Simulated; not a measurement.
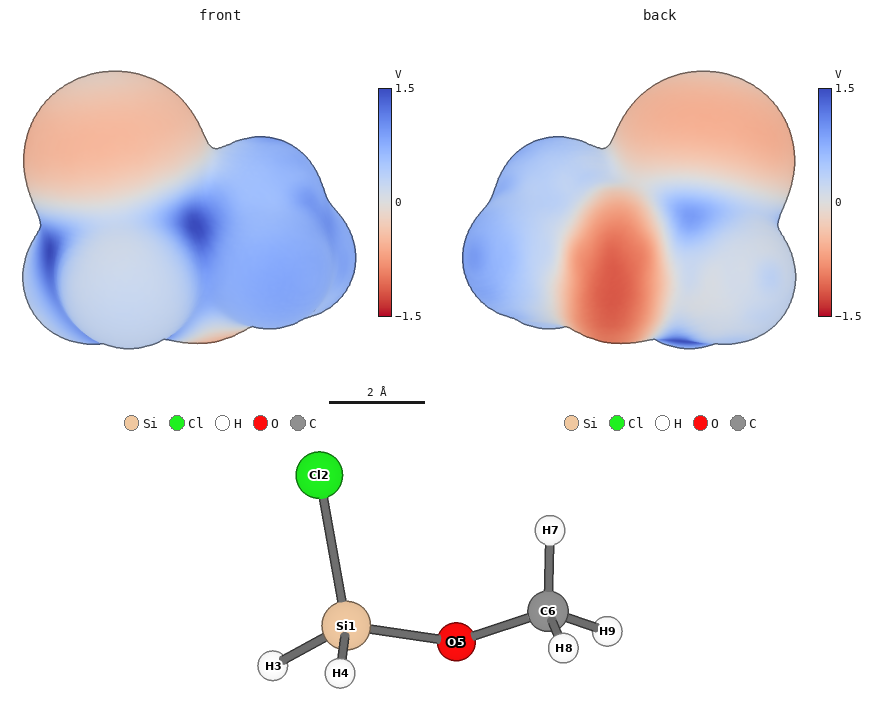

CH5ClOSi. The molecular electrostatic potential painted on the density surface at 0.002 e/bohr³, seen from the front and from behind; the colour scale runs from red (negative) to blue (positive). The bare structure is drawn below in the same view.

Computed with RKS B3LYP-D4/def2-SVP.

```xyz
9

Si    0.0427   -0.0452    0.0541
Cl    0.3083    0.2218    2.1025
H     1.3291    0.1821   -0.6386
H    -1.0115    0.9167   -0.3678
O    -0.3978   -1.6041   -0.2625
C    -1.5432   -2.2639    0.2380
H    -1.5421   -2.2913    1.3419
H    -2.4760   -1.7740   -0.0981
H    -1.5410   -3.2983   -0.1375
```

Question: Which sites attract a positive test charge, and which a negative one?

Answer: A positive charge is drawn to the negative regions and a negative charge to the positive ones. The most negative region (about −1.1 V) lies over O5, the most positive (about +1.4 V) over Si1. O5 is a likely acceptor of a hydrogen bond.

Run time: the B3LYP-D4/def2-SVP relaxation behind this (9 atoms in its input) took 26 s of wall time on 2 threads of Arm Neoverse V1, with a peak memory of 0.18 GiB. The host was shared, so the time is rough. The program was a development build.
